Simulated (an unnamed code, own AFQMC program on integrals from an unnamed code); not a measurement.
# The antimony atom (quartet): quantum Monte Carlo beside coupled cluster, def2-TZVP, part 2 of 2

unnamed code, Gaussian basis, and an in-house AFQMC program on its integrals; all values are calculated; def2-TZVP, frozen cores.

## Step 14: Phaseless AFQMC, CISD trial on UHF

It reads the integrals that the CCSD(T) run on this determinant wrote.

Launch:

```bash
$ afqmc ham --method phaseless --trial cisd --walkers 4000 --populations 20 --least-time 60 --time-step 0.005 --steps-per-block 50 --equilibration-blocks 28 --max-blocks 4000 --target-error 8e-05 --factor-cut 1e-05 --start spin_pure --seed 802 --release-times 0.24,0.5,1,1.5 --release-step 0.02 --release-every 3 --taylor-order 6
```

Log:

```text
orbitals 41  electrons 4 1  factors 303 of 315
reference energy -239.27727291 Eh
CCSD correlation -0.07298372 Eh in 8 cycles, weight of the determinant in the CISD state 0.9469
energy of the start -239.350251 Eh
 block  time / (1/Eh)  mean weight  energy / Eh
     1     0.250  1.0000  -239.350322
     2     0.500  1.0000  -239.350709
     3     0.750  1.0000  -239.351197
     4     1.000  0.9999  -239.351570
     5     1.250  1.0001  -239.351883
     6     1.500  0.9999  -239.352249
     7     1.750  1.0000  -239.352570
     8     2.000  1.0000  -239.352762
     9     2.250  1.0002  -239.352834
    10     2.500  0.9999  -239.352988
    11     2.750  0.9998  -239.353066
    12     3.000  1.0001  -239.353267
    13     3.250  0.9999  -239.353146
    14     3.500  1.0000  -239.353198
    15     3.750  1.0000  -239.353142
    16     4.000  1.0001  -239.353058
    17     4.250  1.0000  -239.353111
    18     4.500  0.9999  -239.353156
    19     4.750  1.0002  -239.353154
    20     5.000  1.0000  -239.353222
    21     5.250  1.0001  -239.353336
    22     5.500  0.9999  -239.353408
    23     5.750  1.0000  -239.353457
    24     6.000  0.9998  -239.353485
    25     6.250  0.9999  -239.353434
    26     6.500  1.0000  -239.353349
    27     6.750  1.0001  -239.353489
    28     7.000  0.9998  -239.353344
    29     7.250  1.0000  -239.353272
    30     7.500  1.0001  -239.353300
    31     7.750  1.0001  -239.353305
    32     8.000  1.0000  -239.353374
    33     8.250  1.0000  -239.353364
    34     8.500  1.0000  -239.353408
    35     8.750  0.9998  -239.353402
    36     9.000  1.0000  -239.353160
    37     9.250  1.0000  -239.353238
    38     9.500  0.9999  -239.353317
    39     9.750  0.9999  -239.353205
    40    10.000  1.0000  -239.353156
    41    10.250  1.0001  -239.353105
    42    10.500  1.0000  -239.353203
    43    10.750  0.9999  -239.353284
    44    11.000  1.0000  -239.353202
    45    11.250  1.0000  -239.353281
    46    11.500  1.0000  -239.353227
    47    11.750  1.0001  -239.353079
    48    12.000  0.9999  -239.353239
    49    12.250  1.0001  -239.353155
    50    12.500  1.0000  -239.353193
    51    12.750  1.0000  -239.353226
    52    13.000  1.0001  -239.353264
    53    13.250  1.0000  -239.353203
    54    13.500  1.0001  -239.353036
    55    13.750  1.0000  -239.353000
    56    14.000  0.9999  -239.353017
    57    14.250  1.0000  -239.353134
    58    14.500  1.0000  -239.353127
    59    14.750  1.0001  -239.353039
    60    15.000  1.0000  -239.353097
    61    15.250  0.9999  -239.353220
    62    15.500  0.9999  -239.353337
    63    15.750  0.9999  -239.353237
    64    16.000  1.0001  -239.353116
    65    16.250  1.0000  -239.353224
    66    16.500  0.9999  -239.353202
    67    16.750  1.0000  -239.353247
    68    17.000  1.0001  -239.353373
    69    17.250  0.9998  -239.353124
    70    17.500  1.0001  -239.353105
    71    17.750  1.0000  -239.353201
    72    18.000  0.9999  -239.353213
    73    18.250  1.0000  -239.353153
    74    18.500  1.0001  -239.353150
    75    18.750  0.9999  -239.353163
    76    19.000  1.0001  -239.353084
    77    19.250  1.0000  -239.353041
    78    19.500  1.0000  -239.352996
error from the spread of 20 populations
released: time / (1/Eh)  energy / Eh  error  mean overlap
  0.24  -239.353242  0.000033  1.0002
  0.50  -239.353249  0.000027  1.0006
  1.00  -239.353297  0.000021  0.9975
  1.50  -239.353321  0.000019  0.9960
energy -239.353196 +/- 0.000035 Eh
```

Energy -6513.1323 ± 0.0010 eV. Caveats: constraint bias not in the error.

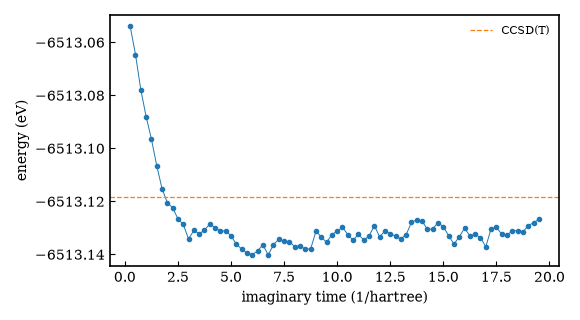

Block energies along the walk.

## Step 15: Phaseless AFQMC, single-determinant trial on UHF

It reads the integrals that the CCSD(T) run on this determinant wrote.

Launch:

```bash
$ afqmc ham --method phaseless --trial hf --walkers 4000 --populations 20 --least-time 40 --time-step 0.005 --steps-per-block 20 --equilibration-blocks 112 --max-blocks 4000 --target-error 0.00042 --factor-cut 1e-05 --start spin_pure --seed 4475 --taylor-order 6
```

Log:

```text
orbitals 41  electrons 4 1  factors 303 of 315
reference energy -239.27727291 Eh
CCSD correlation -0.07298372 Eh in 8 cycles, weight of the determinant in the CISD state 0.9469
energy of the start -239.277281 Eh
 block  time / (1/Eh)  mean weight  energy / Eh
     1     0.100  1.0003  -239.288151
     2     0.200  1.0003  -239.296989
     3     0.300  1.0003  -239.304179
     4     0.400  1.0004  -239.310505
     5     0.500  1.0003  -239.315609
     6     0.600  1.0002  -239.320208
     7     0.700  1.0003  -239.324310
     8     0.800  1.0003  -239.327928
     9     0.900  1.0004  -239.330412
    10     1.000  1.0001  -239.332718
    13     1.300  1.0002  -239.338418
    17     1.700  1.0001  -239.344157
    21     2.100  1.0001  -239.347279
    25     2.500  1.0001  -239.348534
    29     2.900  1.0003  -239.351851
    33     3.300  1.0000  -239.353073
    37     3.700  1.0000  -239.355052
    41     4.100  1.0000  -239.355455
    45     4.500  0.9999  -239.354269
    49     4.900  1.0001  -239.354025
    53     5.300  1.0000  -239.352407
    57     5.700  1.0002  -239.354000
    61     6.100  1.0000  -239.354505
    65     6.500  1.0000  -239.353628
    69     6.900  1.0001  -239.353858
    73     7.300  1.0000  -239.352141
    77     7.700  0.9999  -239.352192
    81     8.100  0.9998  -239.350887
    85     8.500  1.0001  -239.351273
    89     8.900  1.0001  -239.352988
    93     9.300  1.0001  -239.353650
    97     9.700  1.0000  -239.355030
   101    10.100  1.0000  -239.354078
   105    10.500  1.0002  -239.355021
   109    10.900  1.0000  -239.354288
   113    11.300  0.9999  -239.354040
   117    11.700  1.0000  -239.353070
   121    12.100  1.0000  -239.353915
   125    12.500  1.0002  -239.353624
   129    12.900  1.0000  -239.353557
   133    13.300  1.0001  -239.352662
   137    13.700  1.0000  -239.352812
   141    14.100  1.0000  -239.352647
   145    14.500  1.0001  -239.353553
   149    14.900  0.9999  -239.353221
   153    15.300  1.0001  -239.353990
   157    15.700  1.0000  -239.354462
   161    16.100  1.0000  -239.353513
   165    16.500  0.9998  -239.352984
   169    16.900  1.0000  -239.353162
   173    17.300  1.0001  -239.354053
   177    17.700  1.0000  -239.354773
   181    18.100  1.0000  -239.354670
   185    18.500  0.9999  -239.354293
   189    18.900  1.0000  -239.353280
error from the spread of 20 populations
energy -239.353608 +/- 0.000386 Eh
```

Hardware: 1 × NVIDIA H100 80GB HBM3 with 1 thread of AMD EPYC 7R13 (Zen 3), shared host.

Energy -6513.1435 ± 0.0105 eV. Caveats: constraint bias not in the error.

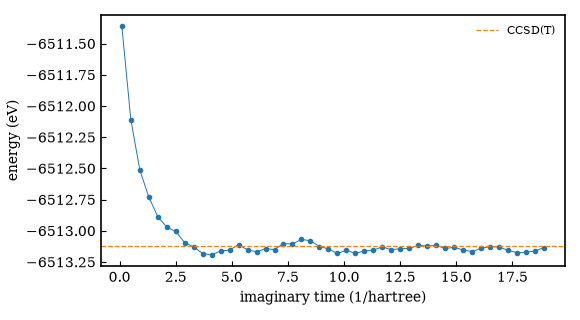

Block energies along the walk.

## Step 16: All levels side by side

The full CI on restricted orbitals is not used as the yardstick for these unrestricted rows.

On the UHF determinant, counted from CCSDTQ (a yardstick, not exact):

```
                                                              level  energy (eV)  from CCSDTQ (meV)  statistical error (meV)
                                                                 HF   -6511.0663            +2068.9                               
                                                                MP2   -6512.7088             +426.3                               
                                                               CCSD   -6513.0523              +82.9                               
                                                            CCSD(T)   -6513.1184              +16.7                               
                                                           CCSDT(Q)   -6513.1349               +0.3                               
                                                             CCSDTQ   -6513.1351                0.0                               
              Phaseless AFQMC, CISD trial, step 0.005, 4000 walkers   -6513.1323               +2.9                      1.0
Phaseless AFQMC, single-determinant trial, step 0.005, 4000 walkers   -6513.1435               -8.3                     10.5
```

The functionals' totals stand on their own zeros and serve differences with other points: PBE -6536.377 eV; r2SCAN -6539.173 eV; PBE0 -6536.796 eV; B3LYP -6538.727 eV; wB97M-V -6535.612 eV; B2PLYP -6529.051 eV.

## Step 17: Summary of results

The summary covers parts 1 to 2.

| quantity | value |
| --- | --- |
| CCSD(T) on UHF from CCSDTQ | +16.7 meV |
| Phaseless AFQMC, CISD trial on UHF from CCSDTQ | +2.9 ± 1.0 meV |
| Phaseless AFQMC, single-determinant trial on UHF from CCSDTQ | -8.3 ± 10.5 meV |

**Reading.** On UHF the phaseless walk with the CISD trial lies +2.9 meV from CCSDTQ, within three error bars. Error bars are statistical and leave out the constraint, the time step and what remains of the start. Sb carries a core potential, and spin-orbit coupling is left out.
